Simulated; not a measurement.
```sh
dft run in.yaml --threads 2 --pin off --events-out ev --progress --plain --max-ram 4352MiB
```

```yaml
crystal:
  periodic: [false, false, false]
  atoms:
    - {symbol: O, position_ang: [-1.276429, -1.118680, 0.380827]}
    - {symbol: Ga, position_ang: [-0.084549, 0.720654, -0.627460]}
    - {symbol: S, position_ang: [0.761879, 0.807473, 1.560103]}
    - {symbol: H, position_ang: [-1.472648, -1.897664, -0.147171]}
    - {symbol: H, position_ang: [-0.667118, -1.390736, 1.078322]}
    - {symbol: H, position_ang: [1.886347, 1.426900, 1.166670]}
basis:
  gaussian: {orbitals: def2-TZVPP}
correlation: {method: ccsd_t}
```

Work out the structure from the coordinates.

The species is GaH₃OS. Judged by distances it falls into 2 fragments: H2O, GaHS. This geometry has C1 symmetry. Coordination: 1 O bent; 1 S bent.

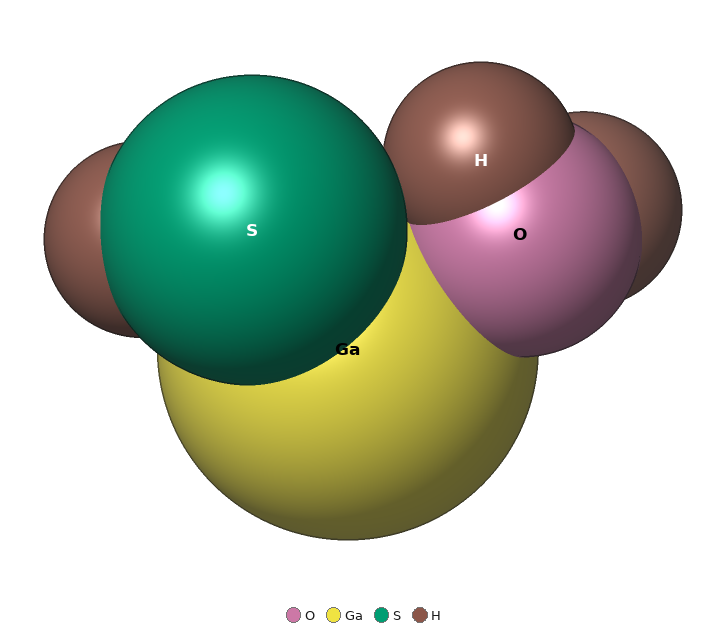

The CCSD(T)/def2-TZVPP run behind this (6 atoms in its input) took 27 s on 2 threads of Intel Xeon Platinum 8259CL. The host was shared with other jobs. The program was a development build.
